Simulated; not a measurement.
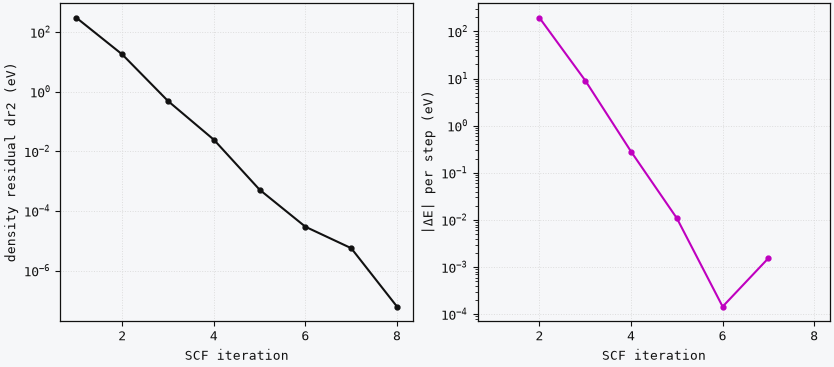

The plot shows the SCF iterations of a calculation: density residual dr2, step-to-step change of the Harris–Foulkes energy. Energy differences below 3 × 10⁻⁶ eV aren't drawn. The starting density is a sum of atomic densities corrected by a trained network.

TeO2 (3 atoms in the cell), run with an electronic-structure code.

```
crystal:
  lattice:
    - [1.903885807579, 1.099208983512, 3.1102352588]
    - [-1.903885807579, 1.099208983512, 3.1102352588]
    - [0.0, -2.198417967024, 3.1102352588]
  atoms:
    - { symbol: Te, position: [0.0, 0.0, 0.0] }
    - { symbol: O, position: [0.2499757351, 0.2499757351, 0.2499757351] }
    - { symbol: O, position: [0.7500242649, 0.7500242649, 0.7500242649] }
basis:
  ecutwfc: "80 eV"
  ecutrho_ratio: 4
kpoints:
  mp_grid: { grid: [12, 12, 12] }
hamiltonian:
  xc: pbe
scf:
  occupations: { method: gaussian, width: 0.05 }
  max_iter: 60
output:
  forces: true
  stress: true
```

Command:
```bash
dft run input.yaml --threads 2 --pin off --max-ram 2662MiB --backend cpu --events-out ev --progress --plain --runs-dir out
```

Q: How did this run end?

A: The run converged; it took 8 iterations. The residual falls at every step.

Q: Is anything amiss with this input?

A: The input holds a fault (a cutoff far too low). The SCF closed all the same, which doesn't make the results meaningful for the real system.

Timing: the run behind this (3 atoms in its input) took 1.2 s (wall time) on 2 threads of Arm Neoverse V1, with a peak memory of 0.26 GiB. The host was shared with other jobs. The program was a development build.
